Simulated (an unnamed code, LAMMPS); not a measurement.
# Free surface of ionic liquid triethylsulfonium acetate with Li salt at 300 K (95 atoms): cost and accuracy of settings, part 3 of 4

One fixed geometry of free surface of ionic liquid triethylsulfonium acetate with Li salt at 300 K (95 atoms) is solved on a ladder of settings. A setting counts as converged where the r.m.s. difference of forces stays under 1 % of the r.m.s. force.

unnamed code; Kohn-Sham DFT, PBE+D4, PAW (set soft_2), plane waves.

The cell: 26 C, 3 S, 57 H, 8 O and 1 Li. The network of contacts between molecules at the start is that of the classical potential that made the cell. Only the Γ point is sampled in the main run, in a cell whose shortest periodic width is 10 Å.

So far. Step 9 (Functional r2SCAN+D4 (500 eV)): Forces differ from the reference by 164 meV/Å r.m.s., 17 % of their size; the gap by +0.43 eV. Step 10 (Cutoff 300 eV): Forces differ from the reference by 78 meV/Å r.m.s., 8.2 % of their size, far over a tolerance of 1 %; the energy by +96 meV/atom and the gap by +0.012 eV. The setting is coarser than the default on purpose.

### 11. R2SCAN+rVV10 (500 eV)

The model changes to r2SCAN+rVV10: the semilocal functional is swapped along with the treatment of dispersion, so the differences belong to both. Besides, the cutoff goes from 420 to 500 eV.

This step: Kohn-Sham DFT, r2SCAN+rVV10, PAW (set soft_2), plane waves (unnamed code).

File input.yaml:

```yaml
crystal:
  lattice:
    - [9.5373, 0.0, 0.0]
    - [0.0, 9.5373, 0.0]
    - [0.0, 0.0, 22.26098]
  atoms:
    [... the 95 atom lines of step 3 ...]
kpoints:
  mp_grid: { grid: [1, 1, 1] }
hamiltonian:
  xc: r2scan
  dispersion: rvv10
scf:
  occupations: { method: fixed }
output:
  forces: true
  populations: intrinsic
  dos:
    method: { smearing: { sigma: 0.1 } }
    de: 0.1
    projected: { site_lists: { C: [C], H: [H], Li: [Li], O: [O], S: [S] } }
  eigenvalues: true
```

Started as:

```sh
dft run input.yaml --threads 4 --pin off --max-ram 8192MiB --backend cpu --events-out ev --progress --plain --runs-dir out
```

Numbers of over 12 decimals in the logs are rounded to 6 here.

The program printed:

```text
[...]
Crystal: 95 atoms, lattice volume = 2024.861 Å³
Basis set: ecut = 500 eV, 51485 PW (Γ), exchange–correlation on 320×320×768 points (64 copies of the dense FFT grid, shifted against one another)
Bands: 210, of which v1, the nominal top of the filled ones, is band 115 counted from 1 (114 counted from 0)
Symmetry: 1 space group operations
[...]
k-points: 1
[... 6 lines on functional and potentials left out ...]
rVV10 density: all electrons in the spheres
[...]
SCF iter   1: F=—  HF=-14916.581012 eV  |F-HF|=—  |Δ(HF+E_count)|=         —  Δρ=7.45e-3  dr2=3.30e0  dr2_τ=6.93e0  ethr=1.77e-3  ⟨swp⟩=6.0  Hψ=838  notcnv=0  defer=92
[...]
SCF iter   9: F=—  HF=-14913.934964 eV  |F-HF|=—  |Δ(HF+E_count)|=   7.44e-6  Δρ=6.90e-6  dr2=8.50e-7  dr2_τ=1.15e-7  ethr=8.63e-10  ⟨swp⟩=3.0  Hψ=239  notcnv=0  defer=92
SCF iter  10: F=-14913.934964 eV  HF=-14913.934964 eV  |F-HF|=8.15e-8  |Δ(HF+E_count)|=   4.24e-7  Δρ=1.87e-6  dr2=5.91e-8  dr2_τ=7.54e-9  ethr=4.35e-11  ⟨swp⟩=23.0  Hψ=2048  notcnv=0
SCF 1 converged in 10 iterations: F = -14913.934964 eV  dr2 = 5.91e-8
[...]
SCF converged after 10 iterations
Free energy (F): -14913.934964 eV
[...]
Internal energy: -14913.934964 eV  (E = F + TS)
E sigma→0 (E₀):  -14913.934964 eV
Fermi energy:    -1.149886 eV
[...]
Σ components = -14913.934964   (vs F -14913.934964, Δ=0.00e0)
--- Forces (eV/Å), atoms counted from 1 ---
  atom   1  C     -1.07780255    -3.81775131    -1.12797945
  atom   2  C     -1.03945150     0.31347429     0.22361955
  atom   3  S      0.15210854     1.97303072     1.13750520
  atom   4  C     -0.66518903     0.33389187    -1.24844781
[...]
atom  95  Li     0.32432105    -0.09799068    -0.73374329
  max |Σ_I F_I| component: 1.83e-4 eV/Å
--- Band table (eV) ---
[...]
--- intrinsic populations: 95 sites ---
  site symbol       q [e]
     0      C      4.5439
     1      C      4.3933
     2      S      5.2934
[...]
94     Li      2.2539
  spilling = -0.000000 (of n_electrons = 230.000000)
```

Elapsed: 3.2 min, on 4 threads of Arm Neoverse V1, shared host; peak memory 6.5 GiB.

Keys that differ from the reference: hamiltonian.dispersion = "rvv10" and hamiltonian.xc = "r2scan".

Forces differ from the reference by 152 meV/Å r.m.s., 16 % of their size; the gap by +0.45 eV.

### 12. K-mesh 2×2×1

A denser mesh tests the sampling of the Brillouin zone.

This step: Kohn-Sham DFT, PBE+D4, PAW (set soft_2), plane waves (unnamed code).

input.yaml, the sections that differ from step 11:

```yaml
kpoints:
  mp_grid: { grid: [2, 2, 1] }
hamiltonian:
  xc: pbe
  dispersion: d4
output:
  forces: true
  populations: true
  dos:
    method: { smearing: { sigma: 0.08 } }
    de: 0.1
    projected: { site_lists: { C: [C], H: [H], Li: [Li], O: [O], S: [S] } }
  eigenvalues: true
# crystal, scf: as in step 11
```

The program printed:

```text
[...]
Crystal: 95 atoms, lattice volume = 2024.861 Å³
Basis set: ecut = 420 eV, 39611 PW (Γ), exchange–correlation on 128×128×300 points (8 copies of the dense FFT grid, shifted against one another)
Bands: 210, of which v1, the nominal top of the filled ones, is band 115 counted from 1 (114 counted from 0)
Symmetry: 1 space group operations
[...]
k-points: 4
[...]
SCF iter   1: F=—  HF=-14888.289715 eV  |F-HF|=—  |Δ(HF+E_count)|=         —  Δρ=5.72e-3  dr2=2.83e0  ethr=1.77e-3  ⟨swp⟩=5.0  Hψ=3083  notcnv=0  defer=368
[...]
SCF iter  10: F=—  HF=-14886.985543 eV  |F-HF|=—  |Δ(HF+E_count)|=   4.52e-7  Δρ=2.93e-6  dr2=1.13e-7  ethr=3.75e-10  ⟨swp⟩=2.0  Hψ=934  notcnv=0  defer=360
SCF iter  11: F=-14886.985543 eV  HF=-14886.985543 eV  |F-HF|=1.76e-9  |Δ(HF+E_count)|=   7.48e-8  Δρ=1.21e-6  dr2=2.28e-8  ethr=4.35e-11  ⟨swp⟩=22.5  Hψ=7743  notcnv=0
SCF 1 converged in 11 iterations: F = -14886.985543 eV  dr2 = 2.28e-8
[...]
SCF converged after 11 iterations
Free energy (F): -14886.985543 eV
[...]
Internal energy: -14886.985543 eV  (E = F + TS)
E sigma→0 (E₀):  -14886.985543 eV
Fermi energy:    -0.875713 eV
[...]
Σ components = -14886.985543   (vs F -14886.985543, Δ=0.00e0)
--- Forces (eV/Å), atoms counted from 1 ---
  atom   1  C     -1.10419318    -3.75428684    -1.06269053
  atom   2  C     -1.05302245     0.14446429     0.12034355
  atom   3  S      0.23361570     1.80723814     1.19864299
  atom   4  C     -0.53780825     0.22045323    -1.16628892
[...]
atom  95  Li     0.36322187    -0.13126961    -0.73124509
  max |Σ_I F_I| component: 5.39e-5 eV/Å
--- Band table (eV) ---
[...]
--- Löwdin populations: 95 sites ---
  site symbol       q [e]
     0      C      4.4603
     1      C      4.3278
     2      S      5.2469
[...]
94     Li      2.2643
  spilling = 0.015039 (of n_electrons = 230.000000)
```

Elapsed: 70 s, on 4 threads; peak memory 6.5 GiB; 4.6 min of CPU time.

The program notes that it cut back its work space to fit the memory limit.

Forces differ from the reference by 4.1 meV/Å r.m.s., 0.43 % of their size, within a tolerance of 1 %; the energy by +0.15 meV/atom and the gap by -0.027 eV.

### 13. Other settings

Changed here: basis.ecutwfc = "800 eV", scf.algorithm = "direct_min" and scf.n_extra_bands = 4.

input.yaml, the sections that differ from step 12:

```yaml
kpoints:
  mp_grid: { grid: [1, 1, 1] }
scf:
  occupations: { method: fixed }
  algorithm: direct_min
  n_extra_bands: 4
output:
  forces: true
  populations: true
  dos:
    method: { smearing: { sigma: 0.1 } }
    de: 0.1
    projected: { site_lists: { C: [C], H: [H], Li: [Li], O: [O], S: [S] } }
  eigenvalues: true
basis:
  ecutwfc: "800 eV"
# crystal, hamiltonian: as in step 12
```

The program printed:

```text
[...]
davidson cushion auto → on  (no smearing: the cushion is to keep the highest requested band from converging to the state above it; pin scf.eigensolver.cushion to override)
Crystal: 95 atoms, lattice volume = 2024.861 Å³
Basis set: ecut = 800 eV, 103871 PW (Γ), exchange–correlation on 180×180×432 points (8 copies of the dense FFT grid, shifted against one another)
Bands: 119, of which v1, the nominal top of the filled ones, is band 115 counted from 1 (114 counted from 0)
Symmetry: 1 space group operations
[...]
k-points: 1
[...]
SCF iter   1: F=—  HF=-14888.604406 eV  |F-HF|=—  |Δ(HF+E_count)|=         —  Δρ=5.92e-3  dr2=2.87e0  ethr=1.77e-3  ⟨swp⟩=8.0  Hψ=613  notcnv=0
[...]
SCF iter   3: F=—  HF=-14887.321381 eV  |F-HF|=—  |Δ(HF+E_count)|=    1.94e0  Δρ=1.53e-3  dr2=5.30e-2  ethr=1.52e-5  ⟨swp⟩=5.0  Hψ=597  notcnv=0
eigensolver tolerance schedule calibrated: the retry pair's looser diagonalisation under-reported the residual by θ = 0.34 (0.18/decade); ethr = c·dr2/N_el runs at the constant in force after the calibration composes with the one it found (an armed cap, an earlier calibration), c = 3.2e-2
SCF iter   4: F=—  HF=-14887.306077 eV  |F-HF|=—  |Δ(HF+E_count)|=   1.53e-2  Δρ=1.18e-4  dr2=2.57e-4  ethr=7.30e-6  ⟨swp⟩=4.0  Hψ=276  notcnv=0
[...]
SCF iter   8: F=-14887.306014 eV  HF=-14887.306014 eV  |F-HF|=2.11e-8  |Δ(HF+E_count)|=   2.02e-7  Δρ=9.21e-7  dr2=2.46e-8  ethr=1.05e-10  ⟨swp⟩=4.0  Hψ=314  notcnv=0
SCF 1 converged in 8 iterations: F = -14887.306014 eV  dr2 = 2.46e-8
  Residual-converged pass: ⟨swp⟩=4.0  Hψ=336  notcnv=0  max |occ|·‖R‖ = 5.9e-6 eV (tolerance 6.7e-6 eV)  dr2=3.00e-8  dr2_onsite=5.18e-10  max |Δocc| = 0.0e0
[...]
SCF converged after 8 iterations
Stability not checked: this state was not tested for a lower state beside it, because a direct minimisation reached the state, and no test of it is asked (direct_minimisation; see scf.lower_state_search)
Free energy (F): -14887.306014 eV
[...]
Internal energy: -14887.306014 eV  (E = F + TS)
E sigma→0 (E₀):  -14887.306014 eV
Fermi energy:    -0.871690 eV
[...]
Σ components = -14887.306014   (vs F -14887.306014, Δ=0.00e0)
--- Forces (eV/Å), atoms counted from 1 ---
  atom   1  C     -1.11328242    -3.74346476    -1.06913158
  atom   2  C     -1.04789895     0.15641722     0.11655274
  atom   3  S      0.22697388     1.81047969     1.19795624
  atom   4  C     -0.54103094     0.22968747    -1.17204120
[...]
atom  95  Li     0.36377699    -0.12561659    -0.73420163
  max |Σ_I F_I| component: 1.14e-4 eV/Å
--- Band table (eV) ---
[...]
--- Löwdin populations: 95 sites ---
  site symbol       q [e]
     0      C      4.4595
     1      C      4.3277
     2      S      5.2469
[...]
94     Li      2.2625
  spilling = 0.015044 (of n_electrons = 230.000000)
```

It took 98 s on 4 threads; peak memory 3.2 GiB.

Forces differ from the reference by 5.5 meV/Å r.m.s., 0.58 % of their size, within a tolerance of 1 %; the energy by -3.2 meV/atom.

Runs without a result: support functions high (refused); support functions high (refused).

### 14. The ladder side by side

Differences are against the plane-wave reference (Kohn-Sham DFT, PBE+D4, PAW (set soft_2), plane waves), whose r.m.s. force component is 0.954 eV/Å. Energies are set beside the reference only for runs with its functional, potentials and electron count. Times are for 4 threads of Arm Neoverse V1, shared host. The reference's time includes Bader charges and grids, which some other runs skip.

```tsv
run	Δ force, r.m.s. (meV/Å)	share of r.m.s. force (%)	Δ energy (meV/atom)	Δ gap (eV)	cycles	time	host memory (GiB)
reference	-	-	-	-	11	6.1 min	1.7
functional LDA (no dispersion)	241	25.3	-	0.114	11	18 s	1.5
cutoff 350 eV	25.5	2.67	20.9	0.0046	11	14 s	1.4
accuracy high	0.001	1.0e-4	0	0	11	21 s	1.9
functional r2SCAN+D4 (500 eV)	164	17.2	-	0.427	10	68 s	5.0
cutoff 300 eV	77.8	8.16	96.1	0.0123	10	12 s	1.2
r2SCAN+rVV10 (500 eV)	152	16.0	-	0.445	10	3.2 min	6.5
k-mesh 2×2×1	4.09	0.428	0.151	-0.0271	11	70 s	6.5
basis.ecutwfc = "800 eV", scf.algorithm = "direct_min" and scf.n_extra_bands = 4	5.51	0.578	-3.22	-1.0e-4	8	98 s	3.2
```

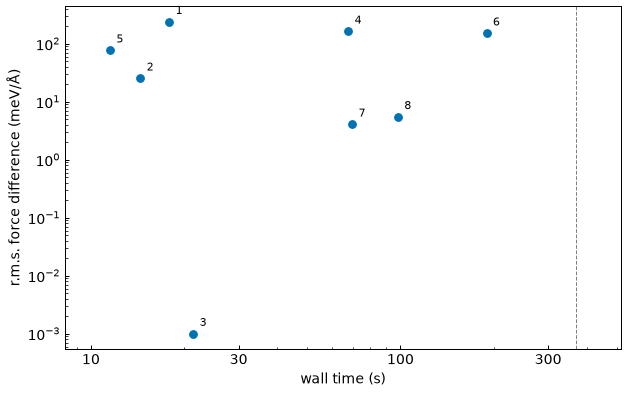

Force difference from the reference against wall time; the dashed line marks the reference's time. Points: 1 functional LDA (no dispersion); 2 cutoff 350 eV; 3 accuracy high; 4 functional r2SCAN+D4 (500 eV); 5 cutoff 300 eV; 6 r2SCAN+rVV10 (500 eV); 7 k-mesh 2×2×1; 8 basis.ecutwfc = "800 eV", scf.algorithm = "direct_min" and scf.n_extra_bands = 4.

### 15. What the reference run shows

With the settings judged, the reference run is read for its physics.

Neighbours are counted within 1.34 Å (H-C), 1.85 Å (C-C), 1.68 Å (C-O), 2.21 Å (C-S), 2.43 Å (O-Li), cutoffs set anew for this text.

Length of the force by element and coordination:

```tsv
element	coordination	atoms	mean length of the force (eV/Å)	spread	least	most
C	all	26	2.01	0.831	0.352	4.05
C	3	4	2.09	0.622	1.33	2.83
C	4	22	1.99	0.863	0.352	4.05
H	all	57	1.10	0.653	0.108	3.81
Li	all	1	0.830	0	0.830	0.830
O	all	8	1.81	0.664	0.519	2.87
O	1	4	2.04	0.604	1.34	2.87
O	2	4	1.58	0.642	0.519	2.14
S	all	3	2.15	0.0239	2.13	2.18
```

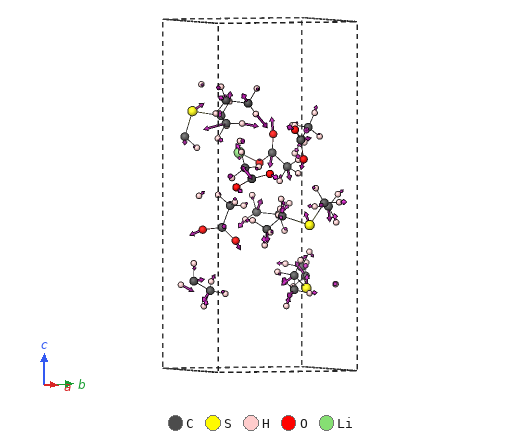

Forces as arrows; the longest in the cell is 4.05 eV/Å. Bonds to atoms that aren't drawn are left out. Some periodic images of atoms are drawn too.

Löwdin charges by element and coordination (they lack the spilled electrons, 0.036 e an atom on average):

```tsv
element	coordination	atoms	mean charge (e)	spread	least	most
C	all	26	-0.267	0.362	-0.561	0.579
C	3	4	0.568	0.009	0.555	0.579
C	4	22	-0.419	0.0752	-0.561	-0.318
H	all	57	0.213	0.0257	0.155	0.268
Li	all	1	0.738	0	0.738	0.738
O	all	8	-0.578	0.0247	-0.613	-0.529
O	1	4	-0.571	0.0291	-0.611	-0.529
O	2	4	-0.584	0.0172	-0.613	-0.569
S	all	3	0.721	0.0439	0.659	0.753
```

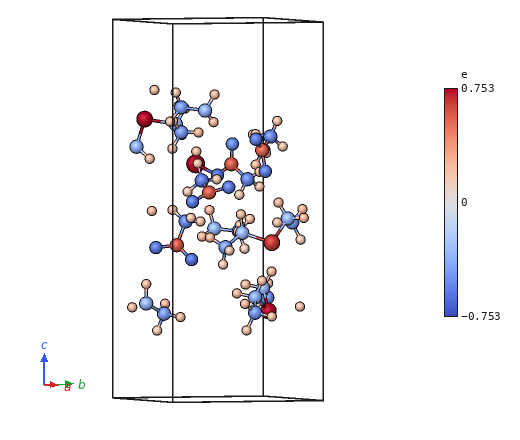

Atoms coloured by Löwdin charge. Bonds to atoms that aren't drawn are left out. Some periodic images of atoms are drawn too.

Bader charges by element and coordination:

```tsv
element	coordination	atoms	mean Bader charge (e)	spread	least	most
C	all	26	0.197	0.633	-0.148	1.72
C	3	4	1.68	0.0227	1.66	1.72
C	4	22	-0.0723	0.0431	-0.148	0.0239
H	all	57	0.0589	0.0486	-0.0246	0.185
Li	all	1	0.892	0	0.892	0.892
O	all	8	-1.28	0.0184	-1.30	-1.24
O	1	4	-1.27	0.0172	-1.28	-1.24
O	2	4	-1.29	0.0116	-1.30	-1.28
S	all	3	0.278	0.0477	0.211	0.318
```

States in the cell by windows of 1 eV, zero at the Fermi level; the larger projections on atomic orbitals stand beside the total:

```tsv
from (eV)	to (eV)	total	C p	H s	O p	S p	C s
-18	-17	3.6	0.2	0.9	0.0	0.2	2.2
-17	-16	4.4	0.3	1.1	0.0	0.3	2.7
-16	-15	6.0	0.6	1.4	0.0	0.2	3.4
-15	-14	3.9	0.7	0.8	0.0	0.0	1.6
-14	-13	6.7	1.3	2.0	0.0	0.3	2.7
-13	-12	10.6	2.0	3.1	0.1	0.2	4.5
-12	-11	7.8	1.7	2.4	0.0	0.5	2.7
-11	-10	3.2	1.5	0.7	0.0	0.5	0.3
-10	-9	8.2	5.1	1.8	0.0	1.0	0.1
-9	-8	15.3	9.7	3.4	0.0	1.5	0.2
-8	-7	22.8	12.5	5.0	1.9	0.8	1.0
-7	-6	23.8	13.1	6.3	1.3	1.9	0.3
-6	-5	33.6	16.9	6.5	6.6	1.5	0.1
-5	-4	22.6	9.6	6.4	3.6	2.0	0.1
-4	-3	9.5	3.8	2.0	3.5	0.0	0.0
-3	-2	0.0	0.0	0.0	0.0	0.0	0.0
-2	-1	7.4	0.3	0.0	6.9	0.0	0.0
-1	0	14.7	1.1	0.3	12.9	0.0	0.2
0	1	6.4	1.4	0.4	1.5	1.5	0.6
1	2	7.3	1.5	1.0	0.0	1.7	0.8
2	3	15.8	2.4	2.8	0.0	1.5	1.3
3	4	22.8	2.7	4.6	0.1	0.5	1.3
4	5	32.8	4.7	6.3	1.0	0.4	1.6
```

With fixed occupations the program's Fermi level is the highest filled level.

Between -26 and -18 eV lie 22 more states.

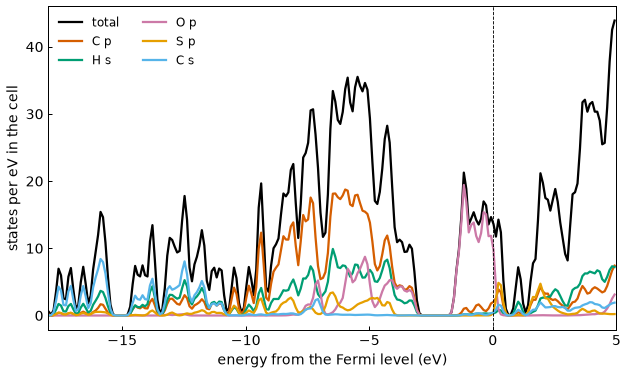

Total and projected density of states, with the broadening of the input.

The levels nearest the highest filled one (over half full), pooled over k-points and spins:

```tsv
level less the highest filled one (eV)	occupation
-0.640	2
-0.49	2
-0.313	2
-0.307	2
-0.0683	2
0	2
0.241	0
0.294	0
1.04	0
1.62	0
1.90	0
1.94	0
```

Planar average of the electrostatic potential energy along the normal, with the Fermi level as zero, after a running mean with a triangular window 4 Å wide at its base:

```tsv
height (Å)	potential energy (eV)
0.0	2.43
0.9	2.26
1.8	2.09
2.7	1.82
3.6	1.04
4.5	-0.39
5.3	-1.44
6.2	-0.79
7.1	0.73
8.0	1.15
8.9	0.24
9.8	-0.27
10.7	0.58
11.4	1.61
12.3	1.96
13.2	1.47
14.1	0.85
15.0	0.37
15.9	0.33
16.8	0.89
17.7	1.76
18.6	2.50
19.4	2.82
20.3	2.77
21.2	2.62
22.1	2.46
```

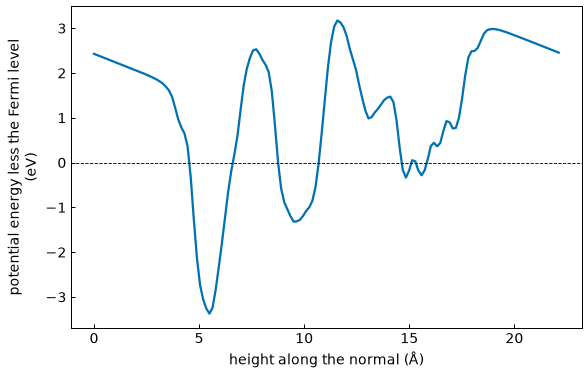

Planar average of the electrostatic potential energy; the dashed line is the Fermi level.

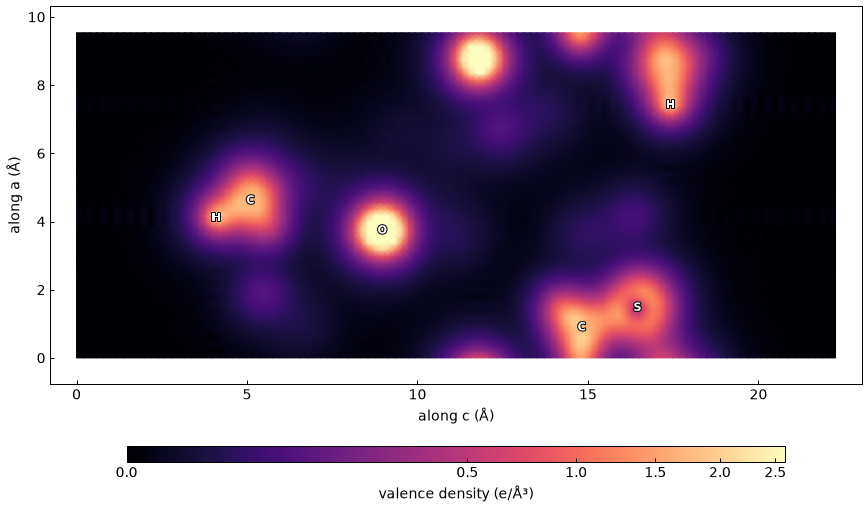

Valence density in the ca plane at fractional y = 0.131, with atoms of S and C and H and O within 0.2 Å of it. It is the smooth field of the valence electrons, not physical close to the nuclei. The colour scale is stretched toward low values.

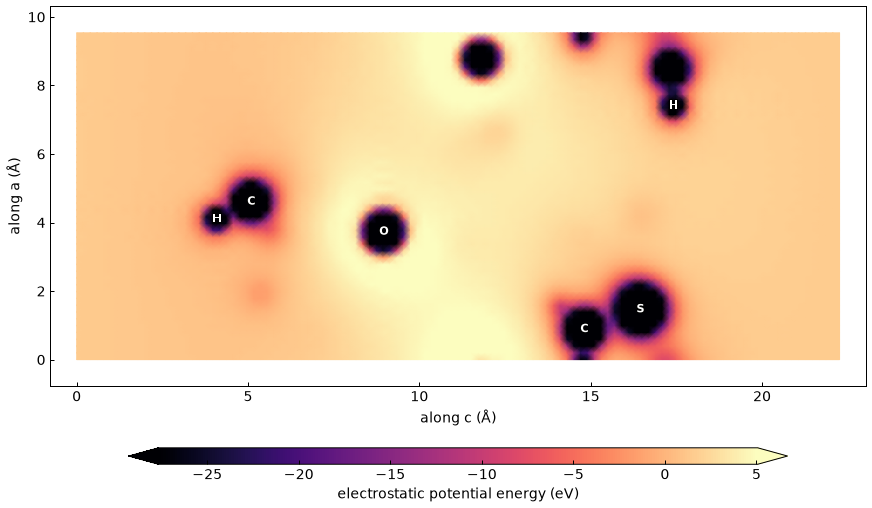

Electrostatic potential energy in the ca plane at fractional y = 0.131, with atoms of S and C and H and O within 0.2 Å of it. With pseudopotentials it is smooth inside the atoms' cores, unlike the true potential.

Mean Löwdin charges: C -0.27, H +0.21, Li +0.74, O -0.58, S +0.72 e (they miss 1.5 % of the electrons, so they add up to more than the cell's charge). Mean Bader charges: C +0.20, H +0.06, Li +0.89, O -1.28, S +0.28 e.

[end of part 3 of 4]

[Logs are printed without paths, hosts, clocks, repeated set-up lines and the standing remarks that a program may print on its own settings, such as how far it seeks lower states.]

[Hosts, paths, dates, database ids (printed as entryN), source tags and the programs' standing remarks are cut or masked in the printed files.]
